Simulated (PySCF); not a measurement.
# Geometry relaxation of C$_{3}$H$_{5}$ClOSi

The run: geometry relaxation of C$_{3}$H$_{5}$ClOSi. Method and program: PBE0-D3(BJ)/def2-SVP geometry optimisation, gas phase (PySCF 2.14.0).

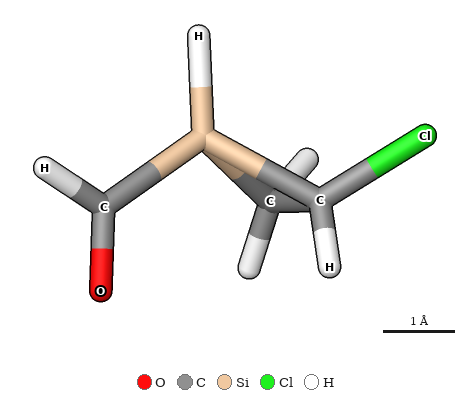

Figure 1. The starting structure (stick view, seen at a tilt). Bond lengths as drawn: C–C 1.50 Å, C–Cl 1.77 Å, C–H 1.06 to 1.12 Å, C–O 1.19 Å, C–Si 1.85 to 1.91 Å and H–Si 1.44 Å.

## Input file
```
{"job": {"xc": "PBE0", "basis": "def2-SVP", "d3": "d3bj", "grid": 1, "shake": 0.01, "kind": "geom"}, "charge": 0, "multiplicity": 1}
O      2.269940     0.218080    -1.143200
C      1.917320    -0.652750    -0.405570
Si     0.165760    -0.766320     0.337480
C     -1.130460     0.143150    -0.625180
C     -0.659920     0.926660     0.561430
Cl    -1.807430     1.175150     1.883860
H      2.664420    -1.437590    -0.133840
H     -0.105160    -1.846850     1.245450
H     -2.184480    -0.205900    -0.529610
H     -0.946410     0.563620    -1.581530
H     -0.145460     1.856900     0.375040
```

The first line tells a small driver script what to run in PySCF; the rest is the geometry in Å.

Machine: 1 CPU thread, shared host.

Run as:
```bash
OMP_NUM_THREADS=1 python <driver script> task.json out
```

## Log
```
step   0  E = -941.30959688  max force = 0.031974
step   1  E = -941.31373097  max force = 0.007284
step   2  E = -941.31412474  max force = 0.000942
step   3  E = -941.31424916  max force = 0.002010
step   4  E = -941.31427299  max force = 0.001490
step   5  E = -941.31429733  max force = 0.000601
step   6  E = -941.31430071  max force = 0.000273
optimisation converged
```

## Trajectory as extended XYZ (Å, eV, eV/Å), 7 frames, from step=0 to step=6
```
11
Properties=species:S:1:pos:R:3:forces:R:3 step=0 energy=-25614.33880
O     2.2699    0.2181   -1.1432   -0.0809   1.0048  -0.6940
C     1.9173   -0.6528   -0.4056    0.1443  -0.8089   0.4932
Si    0.1658   -0.7663    0.3375    0.3950   1.1238  -0.5452
C    -1.1305    0.1431   -0.6252   -1.6442  -0.7140   0.8973
C    -0.6599    0.9267    0.5614   -0.0748  -0.3057   0.5379
Cl   -1.8074    1.1751    1.8839   -0.0933  -0.0786   0.0506
H     2.6644   -1.4376   -0.1338    0.0666  -0.3337   0.2291
H    -0.1052   -1.8469    1.2454   -0.2861  -0.6847   0.5428
H    -2.1845   -0.2059   -0.5296    0.5670   0.0331  -0.0933
H    -0.9464    0.5636   -1.5815    0.4650   0.4330  -1.2376
H    -0.1455    1.8569    0.3750    0.5413   0.3309  -0.1809
11
Properties=species:S:1:pos:R:3:forces:R:3 step=1 energy=-25614.45130
O     1.9963    0.5792   -1.0420   -0.0403  -0.0560   0.0549
C     1.7040   -0.3268   -0.2990    0.0201   0.1608  -0.1136
Si   -0.0672   -0.4792    0.3924   -0.1248  -0.1884   0.1874
C    -1.4692    0.2778   -0.5831    0.2182   0.1774  -0.3746
C    -1.0475    1.1079    0.6100    0.0748   0.1056   0.0294
Cl   -2.2109    1.3088    1.9207    0.0427  -0.0029   0.0050
H     2.4731   -1.0888    0.0002    0.0300  -0.0233   0.0113
H    -0.3647   -1.6135    1.3017    0.0202  -0.0032  -0.0192
H    -2.4392   -0.2160   -0.5130   -0.1524  -0.0722   0.0373
H    -1.2658    0.7080   -1.5777   -0.0277  -0.0702   0.1984
H    -0.5235    2.0462    0.3885   -0.0609  -0.0278  -0.0162
11
Properties=species:S:1:pos:R:3:forces:R:3 step=2 energy=-25614.46201
O     1.9276    0.6099   -1.0311   -0.0101  -0.0127   0.0248
C     1.6773   -0.3138   -0.2959   -0.0030  -0.0092   0.0029
Si   -0.0844   -0.5102    0.4130   -0.0035  -0.0325   0.0212
C    -1.4531    0.2731   -0.5903   -0.0334   0.0217  -0.0412
C    -1.0271    1.1021    0.6067    0.0055  -0.0290  -0.0120
Cl   -2.1843    1.3257    1.9180   -0.0234   0.0165  -0.0043
H     2.4720   -1.0581   -0.0148    0.0365   0.0298  -0.0290
H    -0.3897   -1.6430    1.3206    0.0121   0.0052  -0.0154
H    -2.4365   -0.2071   -0.5297   -0.0023   0.0484   0.0235
H    -1.2281    0.6964   -1.5770    0.0233  -0.0311   0.0263
H    -0.4882    2.0288    0.3792   -0.0018  -0.0070   0.0032
11
Properties=species:S:1:pos:R:3:forces:R:3 step=3 energy=-25614.46540
O     1.8532    0.6445   -1.0113    0.0744   0.0281  -0.0360
C     1.6583   -0.3048   -0.2931   -0.0771  -0.0640   0.0846
Si   -0.0953   -0.5434    0.4289   -0.0003   0.0052  -0.0138
C    -1.4406    0.2635   -0.5899   -0.1034  -0.0283   0.1010
C    -1.0092    1.0871    0.6096   -0.0526  -0.0083  -0.0367
Cl   -2.1824    1.3614    1.8973   -0.0079  -0.0189  -0.0029
H     2.4870   -1.0225   -0.0410    0.0107   0.0529  -0.0479
H    -0.4046   -1.6777    1.3313    0.0022  -0.0072   0.0000
H    -2.4430   -0.1807   -0.5406    0.0595   0.0299   0.0210
H    -1.1889    0.6769   -1.5708    0.0480   0.0080  -0.0777
H    -0.4492    1.9993    0.3784    0.0464   0.0026   0.0083
11
Properties=species:S:1:pos:R:3:forces:R:3 step=4 energy=-25614.46605
O     1.8523    0.6552   -1.0052   -0.0527   0.0488  -0.0110
C     1.6504   -0.2966   -0.2917    0.0620  -0.0766   0.0386
Si   -0.1010   -0.5525    0.4322    0.0170   0.0442  -0.0435
C    -1.4403    0.2607   -0.5896   -0.0505   0.0099   0.0619
C    -1.0070    1.0826    0.6094   -0.0519   0.0089  -0.0258
Cl   -2.1839    1.3659    1.8917   -0.0015  -0.0160  -0.0057
H     2.4861   -1.0078   -0.0487   -0.0162  -0.0116   0.0077
H    -0.4104   -1.6885    1.3323    0.0160  -0.0049  -0.0024
H    -2.4460   -0.1723   -0.5407    0.0198   0.0018   0.0111
H    -1.1786    0.6678   -1.5717    0.0269  -0.0007  -0.0425
H    -0.4361    1.9892    0.3806    0.0312  -0.0037   0.0116
11
Properties=species:S:1:pos:R:3:forces:R:3 step=5 energy=-25614.46671
O     1.8472    0.6584   -0.9980    0.0020   0.0244  -0.0082
C     1.6526   -0.2980   -0.2879   -0.0131  -0.0113   0.0053
Si   -0.1013   -0.5502    0.4296    0.0242  -0.0101  -0.0054
C    -1.4414    0.2625   -0.5912    0.0152   0.0309  -0.0110
C    -1.0089    1.0841    0.6071   -0.0094   0.0057  -0.0022
Cl   -2.1856    1.3585    1.8913   -0.0035   0.0003  -0.0061
H     2.4896   -1.0081   -0.0488   -0.0052  -0.0106   0.0070
H    -0.4100   -1.6874    1.3287    0.0050  -0.0017   0.0010
H    -2.4450   -0.1723   -0.5393   -0.0159  -0.0105  -0.0004
H    -1.1779    0.6660   -1.5761   -0.0004  -0.0092   0.0128
H    -0.4338    1.9900    0.3833    0.0011  -0.0078   0.0072
11
Properties=species:S:1:pos:R:3:forces:R:3 step=6 energy=-25614.46680
O     1.8478    0.6625   -0.9942    0.0033   0.0009   0.0032
C     1.6524   -0.2966   -0.2874   -0.0049   0.0100   0.0000
Si   -0.1006   -0.5505    0.4290    0.0028  -0.0099   0.0057
C    -1.4406    0.2631   -0.5918    0.0042   0.0141  -0.0089
C    -1.0101    1.0833    0.6079   -0.0075   0.0022  -0.0029
Cl   -2.1906    1.3577    1.8884    0.0009  -0.0025  -0.0017
H     2.4883   -1.0083   -0.0492   -0.0012  -0.0053  -0.0007
H    -0.4080   -1.6893    1.3265    0.0038  -0.0015  -0.0010
H    -2.4442   -0.1730   -0.5411   -0.0003  -0.0022  -0.0027
H    -1.1753    0.6660   -1.5762   -0.0020  -0.0026   0.0065
H    -0.4336    1.9888    0.3868    0.0010  -0.0031   0.0025
```

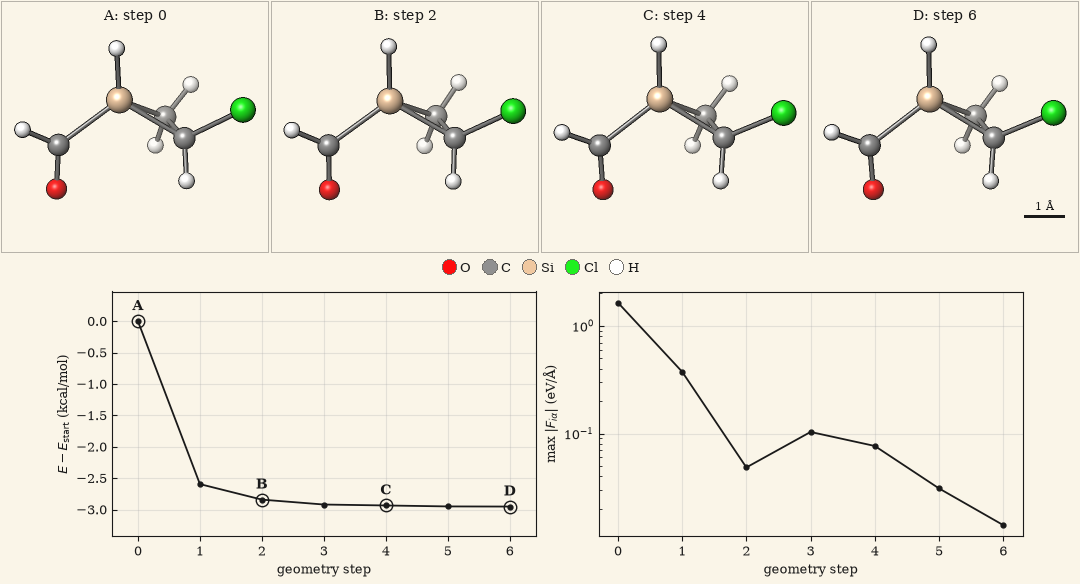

Figure 2. Frames of the relaxation (ball-and-stick view, seen at a tilt) above the curves, on which the letters mark them (steps are counted from 0).

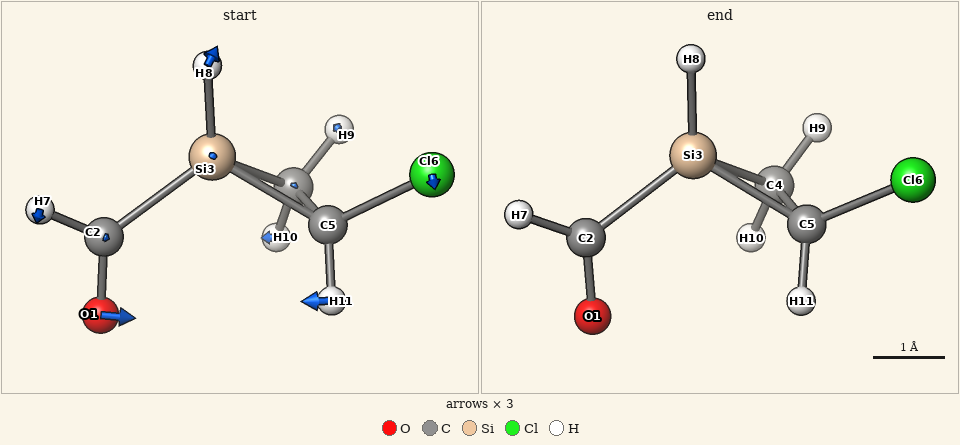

Figure 3. Before (left) and after (right) the relaxation, at one scale (ball-and-stick view, seen at a tilt). The blue arrows give the displacements, magnified 3 times. The atom that moves furthest after the best rigid fit is O1 (0.17 Å). Largest moves by element: O 0.17 Å, H 0.15 Å, Cl 0.08 Å, C 0.03 Å, Si 0.03 Å. Distances before and after: Si3–H8 1.437 → 1.482 Å, C4–H10 1.061 → 1.096 Å, C4–H9 1.114 → 1.095 Å, Si3–C5 1.897 → 1.878 Å. Among the angles that change: Si3–C5–H11 122.8° → 116.4°, O1–C2–Si3 123.7° → 118.3°, Si3–C4–H10 122.8° → 118.5°. The energy falls by 2.95 kcal/mol in 6 geometry steps. The largest force component goes from 1.6 to 0.014 eV/Å. (Atoms are counted from 1 in the order of the input.)

## Results in brief

| quantity | value |
| --- | --- |
| outcome | converged |
| total energy | −941.314301 hartree |
| dipole moment | 2.03 D |
| point group | C1 |
| wall time | 39 s |
| peak memory | 0.51 GiB |

Hardware used: one thread of Arm Neoverse V1. The machine was shared with other jobs.
